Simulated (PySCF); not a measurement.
**Run report: C₆H₁₂, geometry relaxation**

The run: geometry relaxation of C₆H₁₂, SMILES C=CCCCC. Method and program: PBE0-D3(BJ)/def2-SVP geometry optimisation from a GFN2-xTB Hessian, gas phase (PySCF 2.14.0).

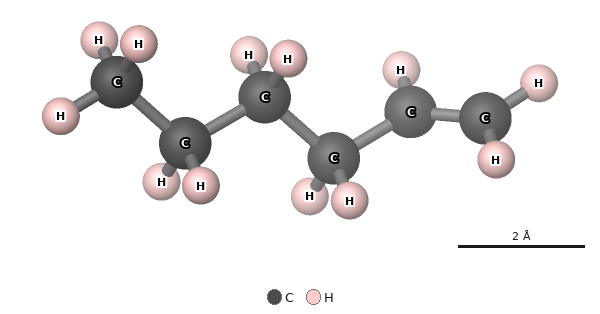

**Figure 1.** The input geometry (ball-and-stick view, seen at a tilt).

### The input
```
{"job": {"kind": "geom", "xc": "PBE0", "basis": "def2-SVP", "d3": "d3bj", "grid": 1, "maxiter": 40}, "charge": 0, "multiplicity": 1}
C     -2.683158    -0.646109    -1.655931
C     -1.364375    -0.632245    -1.616537
C     -0.544510     0.432274    -0.961399
C      0.301701    -0.143729     0.178398
C      1.155856     0.926141     0.853833
C      1.990524     0.349636     1.991013
H     -3.234629    -1.439350    -2.131655
H     -3.270529     0.143108    -1.215239
H     -0.798276    -1.438735    -2.065706
H      0.122319     0.881259    -1.703979
H     -1.196560     1.217300    -0.573063
H     -0.360395    -0.600384     0.918076
H      0.950744    -0.929998    -0.214865
H      1.817630     1.381213     0.112848
H      0.506098     1.713111     1.243920
H      1.348332    -0.092517     2.749720
H      2.660699    -0.422545     1.619269
H      2.589769     1.126931     2.459639
```

The first line tells a small driver script what to run in PySCF; the rest is the geometry in Å.

Hardware: 1 CPU thread, shared host.

Launched with:
```bash
OMP_NUM_THREADS=1 python <driver script> task.json out
```

### Log
```
step      E/eV     max force
  0     -6405.30250   0.9942
  1     -6405.36282   0.1962
  2     -6405.36395   0.0232
```

### Trajectory as extended XYZ (Å, eV, eV/Å), 3 frames, from step=0 to step=2
```
18
Properties=species:S:1:pos:R:3:forces:R:3 step=0 energy=-6405.30250
C    -2.6832   -0.6461   -1.6559   -0.3460  -0.1270  -0.0840
C    -1.3644   -0.6322   -1.6165    0.5300   0.5840   0.1870
C    -0.5445    0.4323   -0.9614    0.0270  -0.7690   0.2350
C     0.3017   -0.1437    0.1784    0.0220   0.9660  -0.2340
C     1.1559    0.9261    0.8538    0.0610  -0.8280   0.2850
C     1.9905    0.3496    1.9910   -0.3020   0.4020  -0.4670
H    -3.2346   -1.4393   -2.1317   -0.2770  -0.4920  -0.2780
H    -3.2705    0.1431   -1.2152   -0.3040   0.4950   0.2750
H    -0.7983   -1.4387   -2.0657    0.2120  -0.4490  -0.2510
H     0.1223    0.8813   -1.7040    0.2030   0.2240  -0.2060
H    -1.1966    1.2173   -0.5731   -0.1820   0.3100   0.0660
H    -0.3604   -0.6004    0.9181   -0.1870  -0.2340   0.2150
H     0.9507   -0.9300   -0.2149    0.1910  -0.3390  -0.0770
H     1.8176    1.3812    0.1128    0.1550   0.2400  -0.2560
H     0.5061    1.7131    1.2439   -0.1950   0.3280   0.0470
H     1.3483   -0.0925    2.7497   -0.2150  -0.2140   0.3620
H     2.6607   -0.4225    1.6193    0.3110  -0.3470  -0.0880
H     2.5898    1.1269    2.4596    0.2940   0.2500   0.2680
18
Properties=species:S:1:pos:R:3:forces:R:3 step=1 energy=-6405.36282
C    -2.7125   -0.6510   -1.7064   -0.0380   0.0270   0.0040
C    -1.3814   -0.6290   -1.6252    0.0140  -0.1470  -0.0340
C    -0.5661    0.4156   -0.9365    0.0300   0.1880  -0.0410
C     0.2969   -0.1327    0.1963    0.0020  -0.1910   0.0450
C     1.1753    0.9145    0.8635   -0.0420   0.1760  -0.0720
C     2.0207    0.3639    1.9970    0.0440  -0.0890   0.0840
H    -3.2446   -1.4569   -2.2217    0.0320   0.0390   0.0210
H    -3.3226    0.1441   -1.2619    0.0140  -0.0310  -0.0120
H    -0.8143   -1.4529   -2.0842   -0.0210   0.0510   0.0230
H     0.0986    0.9023   -1.6786   -0.0510  -0.0280   0.0460
H    -1.2301    1.2098   -0.5495    0.0350  -0.0320  -0.0230
H    -0.3595   -0.6025    0.9530    0.0370   0.0200  -0.0390
H     0.9352   -0.9502   -0.1927   -0.0430   0.0500   0.0270
H     1.8298    1.3768    0.1002   -0.0370  -0.0230   0.0430
H     0.5350    1.7346    1.2414    0.0460  -0.0490  -0.0270
H     1.3902   -0.0726    2.7907    0.0300   0.0220  -0.0380
H     2.6962   -0.4331    1.6418   -0.0260   0.0330   0.0170
H     2.6444    1.1445    2.4610   -0.0250  -0.0150  -0.0240
18
Properties=species:S:1:pos:R:3:forces:R:3 step=2 energy=-6405.36395
C    -2.7108   -0.6458   -1.6882   -0.0170   0.0040   0.0050
C    -1.3790   -0.6316   -1.6272    0.0210  -0.0040  -0.0090
C    -0.5525    0.4153   -0.9515   -0.0100  -0.0010   0.0120
C     0.3004   -0.1374    0.1890   -0.0020  -0.0020   0.0010
C     1.1655    0.9168    0.8653    0.0150  -0.0010  -0.0050
C     2.0137    0.3628    1.9986    0.0000   0.0000   0.0020
H    -3.2532   -1.4500   -2.1919   -0.0050  -0.0030  -0.0040
H    -3.3100    0.1519   -1.2360    0.0010  -0.0030  -0.0040
H    -0.8205   -1.4558   -2.0920   -0.0040   0.0040   0.0050
H     0.1166    0.8857   -1.6958    0.0060   0.0060  -0.0050
H    -1.2076    1.2185   -0.5725    0.0030  -0.0050  -0.0020
H    -0.3609   -0.6101    0.9367    0.0010   0.0020  -0.0010
H     0.9454   -0.9487   -0.1951   -0.0010  -0.0010  -0.0010
H     1.8174    1.3896    0.1089   -0.0040  -0.0010   0.0040
H     0.5174    1.7254    1.2468   -0.0030   0.0050   0.0010
H     1.3852   -0.0896    2.7825    0.0010   0.0010   0.0020
H     2.7013   -0.4194    1.6382   -0.0020   0.0000  -0.0010
H     2.6228    1.1476    2.4725    0.0000   0.0000   0.0000
```

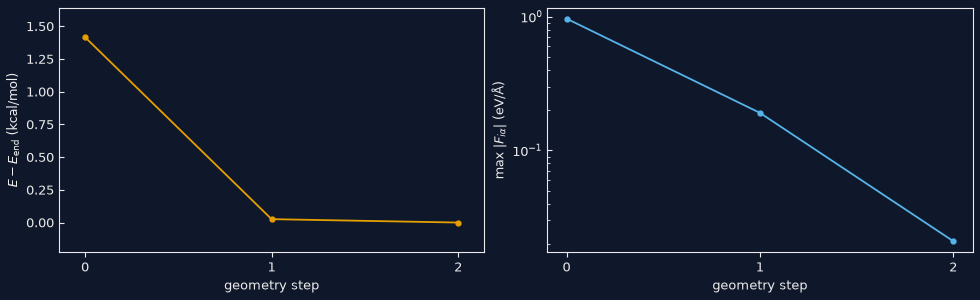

**Figure 2.** Progress of the relaxation, step by step (steps are counted from 0).

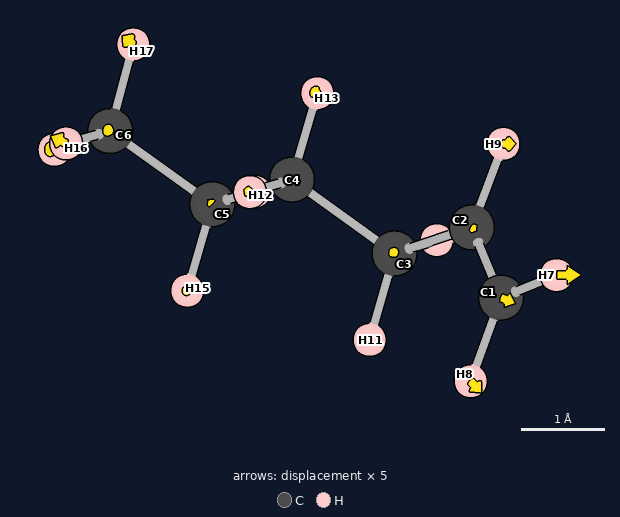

**Figure 3.** The starting structure with the displacements as yellow arrows, magnified 5 times (ball-and-stick view, seen at a tilt). The two geometries are laid on each other by the best rigid fit. The largest move after the best rigid fit is that of H7, 0.064 Å. Largest moves by element: H 0.064 Å, C 0.042 Å. Among the contacts that change: C1–H8 1.078 → 1.095 Å, C1–H7 1.077 → 1.093 Å, C1–C2 1.319 → 1.333 Å, C3–H11 1.092 → 1.104 Å. The energy falls by 1.42 kcal/mol in 2 geometry steps. Largest force component: 0.97 eV/Å at the start, 0.021 eV/Å at the end. (Atoms are counted from 1 in the order of the input.)

### Results in brief

- outcome: converged
- total energy: −235.392785 hartree
- wall time: 20 s
- peak memory: 0.61 GiB

Hardware: one thread of Arm Neoverse V2. The machine was shared with other jobs.
